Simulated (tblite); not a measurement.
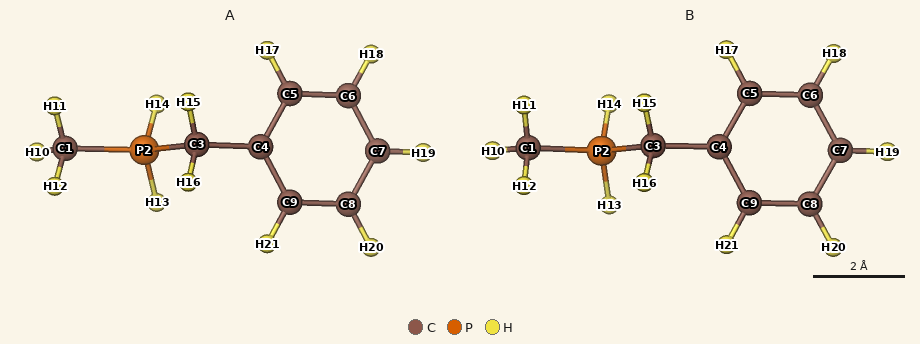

Two geometries of C$_{8}$H$_{12}$P (charge +1), drawn at one scale. One is the start of a relaxation, the other its converged end. Style: ball-and-stick. Shown face on.

All numbers below come from GFN2-xTB geometry optimisation, gas phase (tblite 0.8.0). 

Question: Which one is relaxed?

Answer: Structure A is the relaxed one. The atom that moves furthest after the best rigid fit is H10 (0.33 Å). By element the largest moves are H 0.33 Å, C 0.22 Å, P 0.21 Å. Some distances before and after: P2–H13 1.424 → 1.375 Å, P2–H14 1.410 → 1.375 Å, P2–C3 1.792 → 1.811 Å, C4–C9 1.407 → 1.389 Å. Bond angles that change, for instance: C1–P2–C3 102.5° → 115.3°, P2–C3–C4 113.7° → 107.8°, C3–P2–H13 112.9° → 108.7°. Over 60 geometry steps the energy falls by 4.23 kcal/mol. Cost: 0.49 s on 1 thread of Arm Neoverse V1, with other jobs on the host.
